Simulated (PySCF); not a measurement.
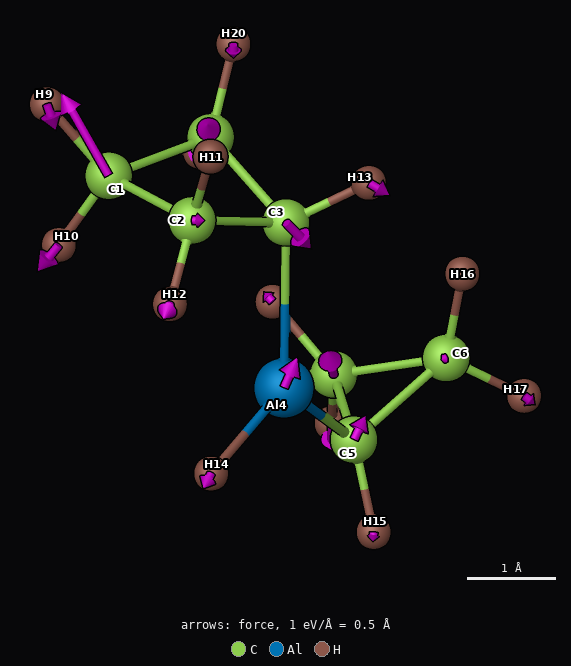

Starting geometry of C7H13Al with the computed forces as purple arrows. The picture is a ball-and-stick view, seen from a free direction.

The start comes from GFN2-xTB. Its atoms were then displaced at random by about 0.01 Å.

All numbers below come from PBE0-D3(BJ)/def2-SVP geometry optimisation, gas phase (PySCF 2.14.0, density-fitted response routines). 

Is this structure relaxed? If not, where do the atoms go?

It isn't relaxed: the largest force vector, on a C atom, is 2.22 eV/Å. The final displacements have little in common with the starting forces (cosine between the two patterns 0.02). Over 15 geometry steps the energy falls by 6.95 kcal/mol. The atom that moves furthest after the best rigid fit is an H atom (0.85 Å). Largest moves by element: H 0.85 Å, C 0.50 Å, Al 0.23 Å. Among the contacts that change: Al–C 2.041 → 1.970 Å, C–H 1.071 → 1.104 Å, Al–H 1.566 → 1.598 Å, C–C 1.507 → 1.538 Å. Bond angles that change, for instance: Al–C–H 119.8° → 109.1°, C–C–Al 105.9° → 116.3°, C–Al–H 111.8° → 120.8°. Among other motions, torsion angles change about Al–C by about 25°. The run took 2.1 min on 1 thread of AMD EPYC 9R45 96-Core Processor, with other jobs on the host.
